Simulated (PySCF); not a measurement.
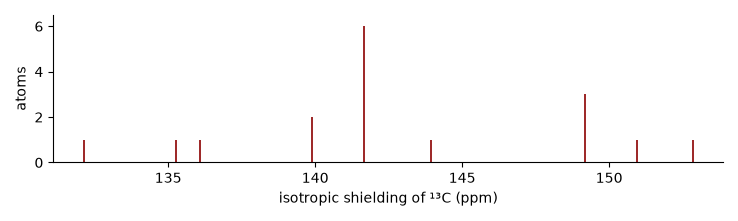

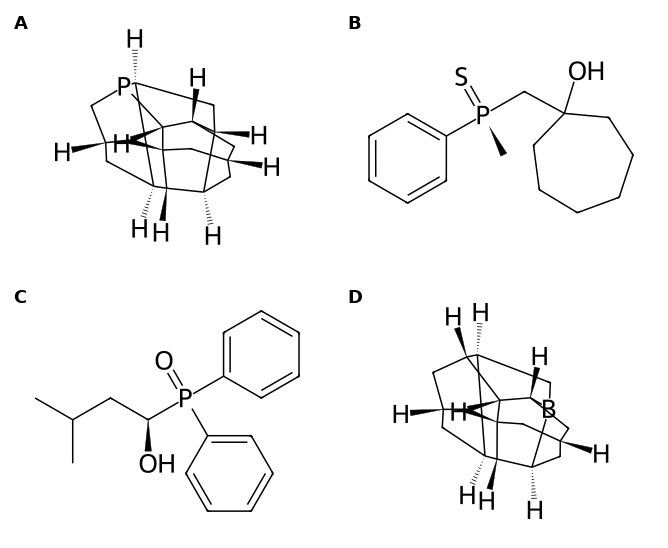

The sticks are computed shieldings of one of the molecules, for one fixed geometry (GFN2-xTB) with near-equal lines merged to their mean. Low shielding means a high chemical shift. Method: GIAO KT3/pcSseg-1 NMR shielding, non-relativistic, gas phase (PySCF 2.14.0).

Match the spectrum to a structure.

A, `C1[C@H]2C[C@H]3[C@@H]4C[C@H]5[C@@H]6C[C@@H]7CP5[C@H]3[C@](C7)(C2)[C@@H]6[C@H]14`. Its 17 C atoms give lines at 132.1, 135.3, 136.1, 139.9 (2 atoms), 141.7 (6 atoms), 143.9, 149.2 (3 atoms), 150.9, 152.8 ppm.

The geometry is semi-empirical. Around B, P such bond lengths and angles can be off by a tenth of an ångström or more and by several degrees, and values that hang on the shape move with them.

Time and hardware: 4 timed runs behind this (KT3/pcSseg-1 NMR shielding; inputs of 41 atoms) took 62 to 77 s of wall time each, on one thread of Arm Neoverse V1 or Intel Xeon Platinum 8488C. The hosts were shared with other jobs, which can slow a run.
